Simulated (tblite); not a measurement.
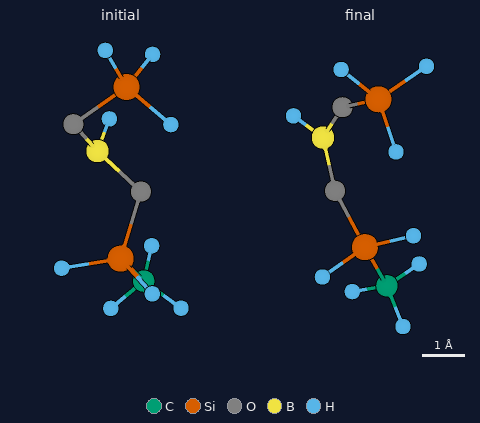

The structure of CH$_{9}$BO$_{2}$Si$_{2}$ before (left) and after (right) a relaxation, at one scale.

A ball-and-stick model, seen from a free direction.

All numbers below come from GFN2-xTB geometry optimisation, gas phase in tblite 0.8.0. 

### Describe what moved and what it gained.

The energy falls by 208.0 kJ/mol in 175 geometry steps. The atom that moves furthest after the best rigid fit is an H atom (1.49 Å). Largest moves by element: H 1.49 Å, O 1.38 Å, B 0.61 Å, Si 0.42 Å, C 0.20 Å. Among the contacts that change: B–Si 2.536 → 2.860 Å, B–O 1.461 → 1.330 Å, O–Si 1.718 → 1.613 Å, C–H 1.124 → 1.087 Å. Bond angles that change, for instance: B–O–Si 105.5° → 152.5°, Si–O–B 113.0° → 150.1°, O–Si–H 113.9° → 105.3°. Among other motions, groups turn about O–Si by about 120°, C–Si by about 80°, O–Si by about 55°. Cost: 1.7 s on 1 thread of Arm Neoverse N1 (shared host).
